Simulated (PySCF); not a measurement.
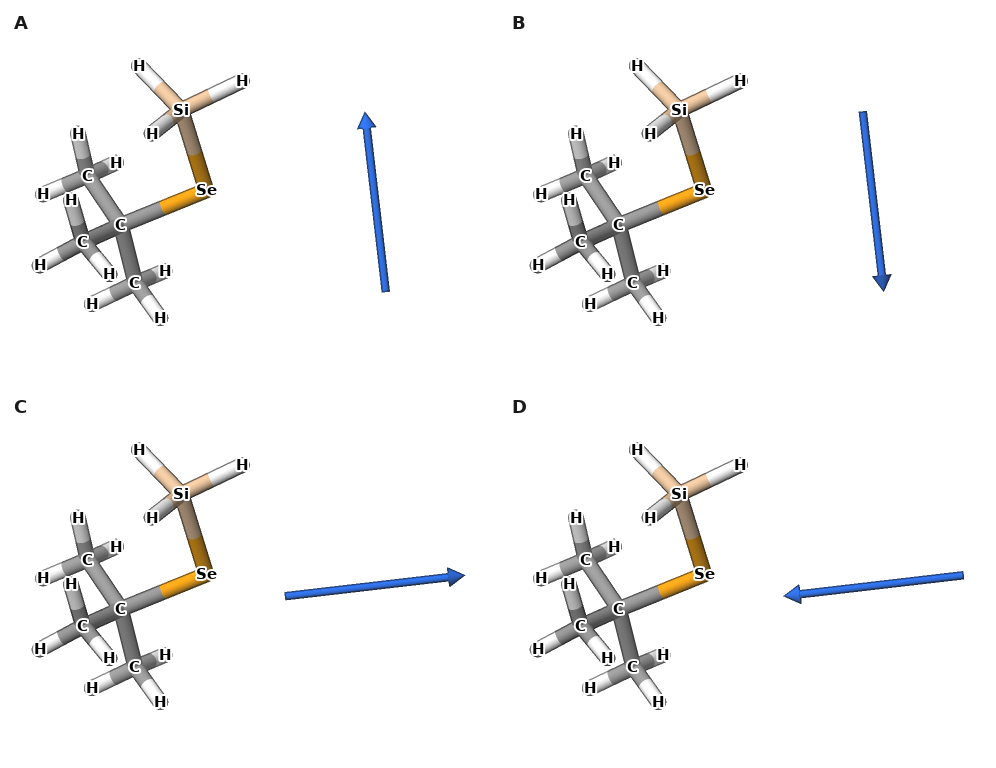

The same molecule four times, each with an arrow. The computed structure is the end point of a GFN2-xTB optimisation. No frequency run is at hand to confirm it as a minimum. Method: CAM-B3LYP/def2-SVPD, gas phase (PySCF 2.14.0).

Which arrow points along the dipole moment, from the negative to the positive end?

D. The dipole moment is 1.74 D.

The geometry is semi-empirical. Around Se, Si such bond lengths and angles can be off by a tenth of an ångström or more and by several degrees, and values that hang on the shape move with them.

The TDDFT CAM-B3LYP/def2-SVPD run behind this (18 atoms in its input) took 45 s on one thread of AMD EPYC 9R45, with a peak memory of 1.1 GiB. The host was shared with other jobs.
